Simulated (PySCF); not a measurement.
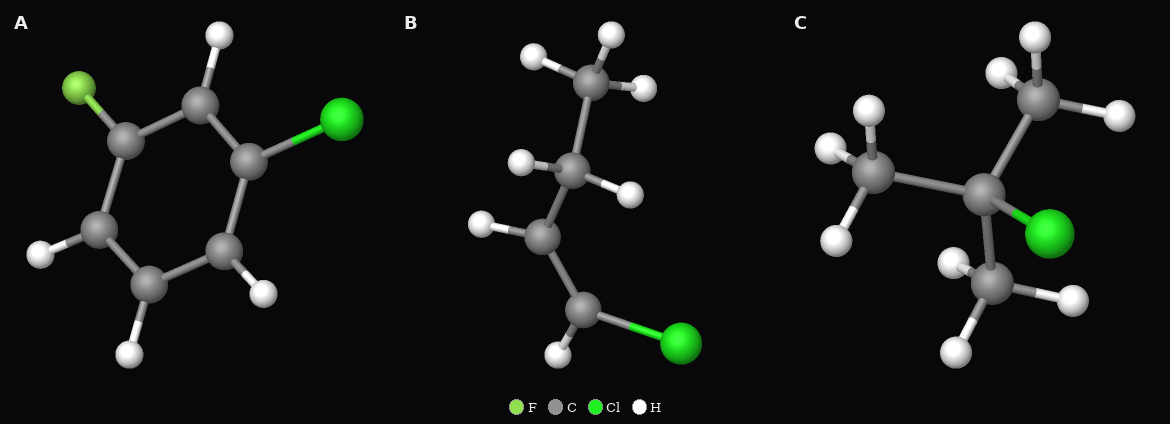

(Drawn from a calculation with PySCF.)

```xyz
12
charge 0, multiplicity 1
C    -1.4415    0.3193   -0.3748
C    -0.3042    0.2381    0.6401
C     0.9604   -0.2860    0.0440
C     2.1150    0.3662   -0.0986
Cl    2.3786    1.9956    0.4259
H    -2.3664    0.6841    0.0965
H    -1.1864    1.0046   -1.1973
H    -1.6584   -0.6655   -0.8182
H    -0.1158    1.2283    1.0810
H    -0.6036   -0.4255    1.4706
H     0.9454   -1.3103   -0.3477
H     2.9981   -0.0806   -0.5592
```

Which picture belongs to the input above?

Answer. B. The file holds C4H7Cl, `CC/C=C\Cl`.

Time and hardware: 3 timed runs behind this (inputs of 12 to 14 atoms) took 30 to 82 s of wall time each, on one thread (processor not recorded).
